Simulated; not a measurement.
**Zn₂S: single-point calculation**

- system: Zn₂S (P6/mmm, 3 atoms in the cell)
- method: DFT, PBE, dispersion d3bj, plane waves, PAW, no spin polarisation

The structure was made by swapping elements on the sites of another compound; it need not be a known phase.

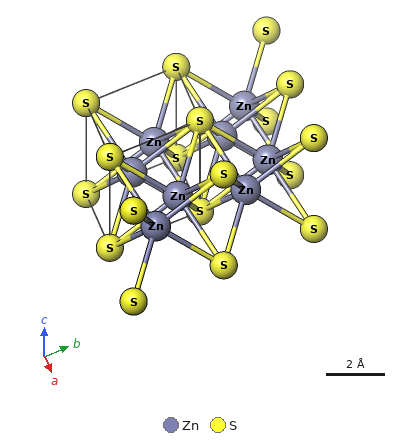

Fig. 1: The structure as given in the input (ball-and-stick view of the cell of the calculation, repeated 2 × 2 × 1, seen at an oblique angle).

## The input
```yaml
crystal:
  lattice:
    - [4.2024366009, 0.0, 0.0]
    - [-2.1012183004, 3.6394168542, 0.0]
    - [0.0, 0.0, 3.5719943543]
  atoms:
    - { symbol: Zn, position: [0.3333333333, 0.6666666667, 0.5] }
    - { symbol: Zn, position: [0.6666666667, 0.3333333333, 0.5] }
    - { symbol: S, position: [0.0, 0.0, 0.0] }
basis:
  ecutwfc: 420
kpoints:
  mp_grid: { grid: [12, 12, 14] }
hamiltonian:
  xc: pbe
  dispersion: d3bj
scf:
  occupations: { method: gaussian, width: 0.1 }
output:
  forces: true
  eigenvalues: true
  stress: true
```

Run as:
```bash
dft run input.yaml --threads 1 --pin off --max-ram 2560MiB --backend cpu --events-out ev --progress --plain --runs-dir out
```

## What the program printed
```
Engine: dft, aarch64-unknown-linux-gnu
Pseudopotentials: kind: paw
Pseudopotential: Zn, paw, valence charge 12, recommended cutoff 420 eV (normal), Zn.paw
Pseudopotential: S, paw, valence charge 6, recommended cutoff 420 eV (normal), S.paw
Functional definition: PBE
  parameter kappa = 0.804
  parameter beta = 0.06672455060314922
  exchange = pbe_x(kappa = kappa, mu = beta*pi^2/3)
  correlation = pbe_c(beta = beta)
Crystal: 3 atoms, lattice volume = 54.632 Å³
Basis set: ecut = 420 eV, 1025 PW (Γ), exchange–correlation on 60×60×48 points (8 copies of the dense FFT grid, shifted against one another)
Bands: 19, of which v1, the nominal top of the filled ones, is band 15 counted from 1 (14 counted from 0)
Symmetry: 24 space group operations
Space group: P6/mmm (ITA 191), of the structure as read, at distance tolerance 3.8e-5 Å
k-points: 152 of 2016
Non-local potential: Zn, projectors of the file, l = 0: 2, l = 1: 2, l = 2: 3, l = 3: 1
Non-local potential: S, projectors of the file, l = 0: 2, l = 1: 2, l = 2: 2
PAW form: soft (Blöchl's): semilocal exchange-correlation on the pseudo side does not see the compensation charge
PAW one-centre angular grid: Zn, 590 points (default); XC on 64 Gauss nodes
PAW one-centre angular grid: S, 110 points (default); XC on 64 Gauss nodes
Initial density: superposition of atomic densities (neutral atoms: chi_scale 0, normalization atom), corrected by the library's trained network
Initial wavefunctions: pseudopotential atomic-orbital guess
Functional: x = pbe(κ = 0.804, μ = 0.2195149727645171), c = pbe(β = 0.06672455060314922)
SCF iter   1: F=—  HF=-7540.273816 eV  |F-HF|=—  |Δ(HF+E_count)|=         —  Δρ=2.61e-3  dr2=5.57e-3  ethr=1.77e-3  ⟨swp⟩=5.2  Hψ=14876  notcnv=0
preconditioner: auto → Kerker (q_TF=auto, 2.469 Å⁻¹)  [metal: Δε(μ)=0.008 eV  Ē_g=9.875 eV  σ=0.100 eV  W_gap=0.04  n_scr=20 (ndim 8)  ℏωp=27.5 eV  f_vac=0.000  D(μ)=1.73/eV (n_scr^D=8)]
SCF iter   2: F=—  HF=-7540.272944 eV  |F-HF|=—  |Δ(HF+E_count)|=   8.72e-4  Δρ=1.22e-3  dr2=7.52e-4  ethr=1.86e-5  ⟨swp⟩=1.2  Hψ=4213  notcnv=0
SCF iter   3: F=—  HF=-7540.272948 eV  |F-HF|=—  |Δ(HF+E_count)|=   4.09e-6  Δρ=6.18e-4  dr2=2.26e-4  ethr=2.51e-6  ⟨swp⟩=2.1  Hψ=4490  notcnv=0
SCF iter   4: F=—  HF=-7540.272919 eV  |F-HF|=—  |Δ(HF+E_count)|=   2.86e-5  Δρ=2.34e-4  dr2=3.31e-5  ethr=7.52e-7  ⟨swp⟩=2.0  Hψ=4913  notcnv=0
SCF iter   5: F=—  HF=-7540.272920 eV  |F-HF|=—  |Δ(HF+E_count)|=   8.38e-7  Δρ=1.04e-4  dr2=5.09e-6  ethr=1.10e-7  ⟨swp⟩=2.1  Hψ=5131  notcnv=0
SCF iter   6: F=—  HF=-7540.272921 eV  |F-HF|=—  |Δ(HF+E_count)|=   1.25e-6  Δρ=2.31e-5  dr2=2.67e-7  ethr=1.70e-8  ⟨swp⟩=2.0  Hψ=5056  notcnv=0
SCF iter   7: F=-7540.272921 eV  HF=-7540.272921 eV  |F-HF|=7.50e-9  |Δ(HF+E_count)|=   2.21e-8  Δρ=4.20e-6  dr2=1.79e-8  ethr=3.33e-10  ⟨swp⟩=4.4  Hψ=10934  notcnv=0
SCF 1 converged in 7 iterations: F = -7540.272921 eV  dr2 = 1.79e-8
  greatest PAW one-centre occupation: 0.985 electrons in one spin orbital (limit 2), on the Zn atom at site 1 (counted from 0), in its partial waves of l = 2
SCF converged after 7 iterations
Free energy (F): -7540.272921 eV
Harris-Foulkes:  -7540.272921 eV  (|F-HF|=7.50e-9)
Internal energy: -7540.264166 eV  (E = F + TS)
E sigma→0 (E₀):  -7540.268544 eV
Entropy (-TS):   -0.008756 eV (-2.919 meV/atom)
Fermi energy:    7.969572 eV
--- Per-component energies (eV) ---
  E_band       = 44.007141
  E_kinetic    = 364.853288
  E_local      = -3696.965663  (includes V_loc(G=0)·N_el)
  E_nonlocal   = 1253.750242
  E_hartree    = 1552.159138
  E_xc         = -369.696333
  E_vxc        = -188.752765  (∫ρ·V_xc dr)
  E_paw        = -4252.556601  (= ΣΔE_a)
  E_vpaw       = -793.192523  (= ΣTr[D̂ρ^β])
  E_aug_tail   = -0.000678  (compensation charges beyond the density's cutoff)
  E_ewald      = -2390.798909
  E_disp       = -1.008651  (pairwise vdW)
  E_smearing   = -0.008756  (= −TS)
  E_closure    = -0.000000  (closes the sum)
  Σ components = -7540.272921   (vs F -7540.272921, Δ=0.00e0)
--- Forces (eV/Å), atoms counted from 1 ---
  atom   1  Zn     0.00000000     0.00000000     0.00000000
  atom   2  Zn    -0.00000000    -0.00000000    -0.00000000
  atom   3  S     -0.00000000    -0.00000000     0.00000000
  max |Σ_I F_I| component: 3.70e-17 eV/Å
--- Stress (GPa, compression-positive) ---
       -2.964207       0.000000       0.000000
       -0.000000      -2.964207       0.000000
        0.000000       0.000000      -2.902427
  P = ⅓ Tr σ = -2.9436 GPa (-29.436 kbar)
--- Band table (eV; the first three rows and the last of 152) ---
  k-point 0: bands = ["-5.3025", "0.2898", "0.5209", "0.5209", "0.6366", "0.6366", "0.6533", "0.6533", "1.0522", "1.0984", "1.0984", "3.4405", "5.8692", "5.8692", "6.1560", "10.2016", "10.2016", "12.2138", "13.4028"]
  k-point 1: bands = ["-5.2683", "0.2819", "0.5211", "0.5211", "0.6321", "0.6321", "0.6574", "0.6574", "1.0597", "1.0945", "1.0945", "3.3145", "5.8922", "5.8922", "6.2002", "10.2602", "10.2602", "12.2625", "13.3393"]
  k-point 2: bands = ["-5.1687", "0.2531", "0.5217", "0.5217", "0.6195", "0.6195", "0.6690", "0.6690", "1.0806", "1.0834", "1.0834", "2.9814", "5.9582", "5.9582", "6.3390", "10.4332", "10.4332", "12.4097", "12.9007"]
  k-point 151: bands = ["-4.1086", "-0.0296", "0.3735", "0.3735", "0.6269", "0.6269", "0.6611", "1.1179", "1.1179", "1.1753", "1.4539", "3.5222", "4.7425", "4.7425", "5.1736", "5.1736", "12.5356", "12.5356", "12.7842"]
```

## Results in brief

- outcome: converged
- space group (tolerance 0.01 Å): P6/mmm (191)
- electrons treated: 30
- free energy: −7540.2729 eV
- Fermi energy: 7.970 eV
- gap on the k-point mesh: none (metallic)
- pressure: −2.94 GPa
- largest force (length of the vector): under 0.001 eV/Å
- hardware: 1 thread of Arm Neoverse V2, 24 GiB of memory available, shared host
- wall time: 6.7 s
- peak memory: 0.4 GiB

Settings chosen away from the usual ones: hamiltonian.dispersion set to d3bj.
